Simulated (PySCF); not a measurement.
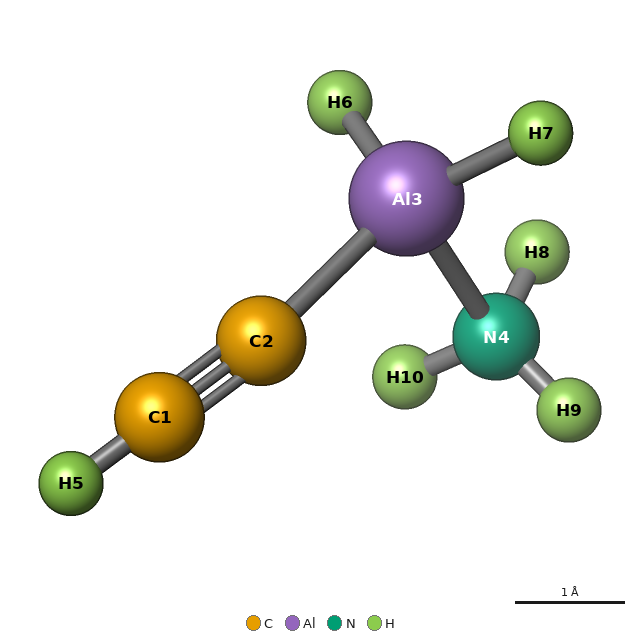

The view is orthographic, and the bar gives the scale. Geometry: a frame of a GFN2-xTB molecular-dynamics simulation, not a minimum.

Write Cartesian coordinates in Å in the frame of the picture: x to the right, y up, z towards the viewer, origin at the mean of the atomic positions.

```xyz
10
C2H6AlN
C   -2.02  -1.03   1.52
C   -1.08  -0.33   1.17
Al   0.26   0.98   0.41
N    1.08  -0.29  -1.06
H   -2.83  -1.64   1.68
H   -0.36   1.87  -0.74
H    1.49   1.58   1.07
H    1.46   0.49  -1.65
H    1.75  -0.97  -0.87
H    0.24  -0.66  -1.53
```

Run time: the PBE0/pcSseg-1 NMR shielding run behind this (10 atoms in its input) took 19 s of wall time on one thread (processor not recorded).
